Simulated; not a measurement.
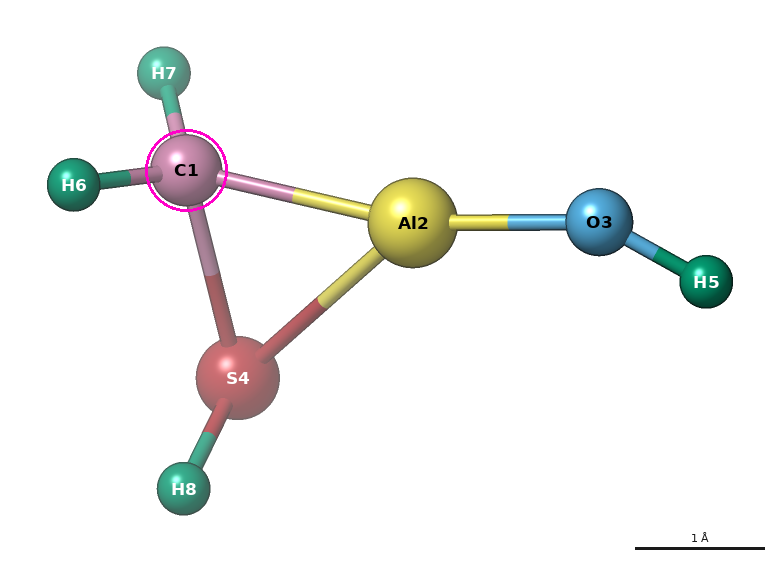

Orthographic view. Atoms fade into the background with distance from the viewer. The species has charge +1 and is a spin singlet. The geometry was computed by an optimisation with PBE0-D4/def2-TZVP. No frequency run is at hand to confirm it as a minimum.

**Name the neighbours of the circled atom.**

The circled atom is C1; it is bonded to Al2, S4, H6, H7.

**Of C1 and H7, which is nearer the viewer?**

C1; the bond to H7 points away from the viewer, so it looks shorter than its 1.09 Å.

**What is the shortest path along bonds from the circled atom to H5?**

C1–Al2–O3–H5, 3 bonds; through space the two are 4.34 Å apart.

Timing: the PBE0-D4/def2-TZVP run behind this (8 atoms in its input) needed 59 s (wall time) on 2 threads of Arm Neoverse V1. The host was shared, so the time is rough. The program was a development build.
